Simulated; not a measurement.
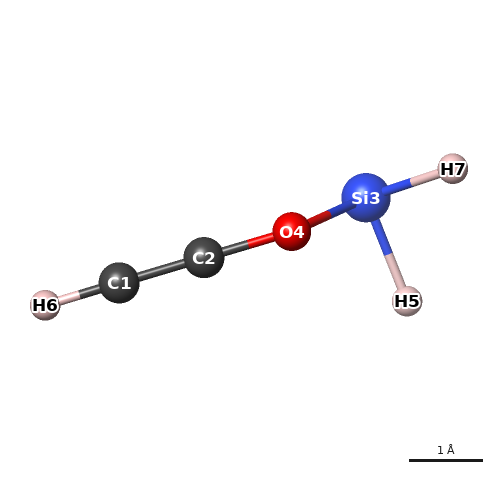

Orthographic view with a scale bar. State: charge −1, singlet. Computed geometry: PBE0-D4/def2-TZVPD optimisation. No frequency run is at hand to confirm it as a minimum.

Write Cartesian coordinates in Å in the frame of the picture: x to the right, y up, z towards the viewer, origin at the mean of the atomic positions.

```xyz
7
C2H3OSi
C   -2.06  -0.46   0.50
C   -0.90  -0.11   0.51
Si   1.32   0.71  -0.90
O    0.31   0.24   0.57
H    1.89  -0.71  -1.13
H   -3.07  -0.77   0.46
H    2.51   1.10  -0.01
```

The PBE0-D4/def2-TZVPD run behind this (7 atoms in its input) took 82 s on 2 threads of Arm Neoverse V1. The host was shared, and the program was a development build.
